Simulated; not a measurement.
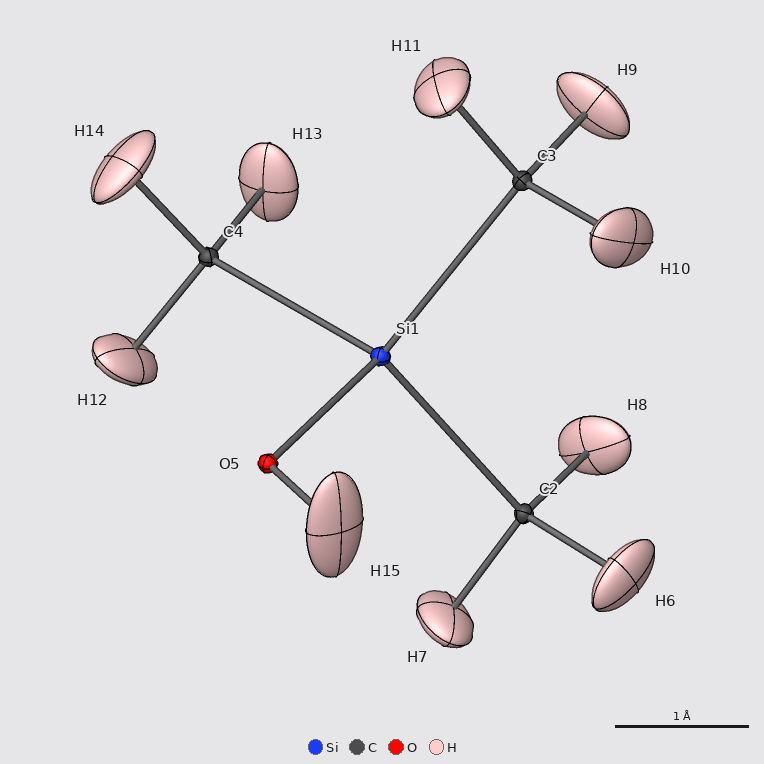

Displacement ellipsoids at the 50 % level, from the internal vibrations of the free molecule (harmonic, no overall translation or rotation; no half-axis is drawn under 0.075 Å). Vibrations computed with RKS PBE0-D4/def2-TZVP. Temperature: 0 K (zero-point motion alone).

Question: Which atom moves most?

Answer: H15, with U_eq = 0.0407 Å².

Question: Does H15 move more along its bond or across it?

Answer: Across it: the root-mean-square amplitude is 0.076 Å along the bond and up to 0.306 Å across, since bending and torsion are softer than stretching.

List U_eq and the three principal root-mean-square amplitudes for each kind of atom.

```
    atom  U_eq (Å²)   rms amplitudes (Å)
     Si1    0.00084  0.029, 0.029, 0.029
  C2, C3     0.0021  0.043, 0.046, 0.048
      C4     0.0021  0.043, 0.045, 0.048
      O5     0.0018  0.038, 0.043, 0.046
 H6, H10     0.0255  0.084, 0.152, 0.215
 H7, H11     0.0252  0.084, 0.152, 0.213
  H8, H9     0.0258  0.083, 0.153, 0.218
H12, H14     0.0267  0.084, 0.152, 0.223
     H13     0.0272  0.082, 0.152, 0.228
     H15     0.0407  0.075, 0.152, 0.306
```

Run time: the PBE0-D4/def2-TZVP vibrational analysis behind this (15 atoms in its input) needed 35 s of wall time on one NVIDIA H100 GPU, with 11 threads of AMD EPYC 7R13. The host was shared with other jobs. The program was a development build.
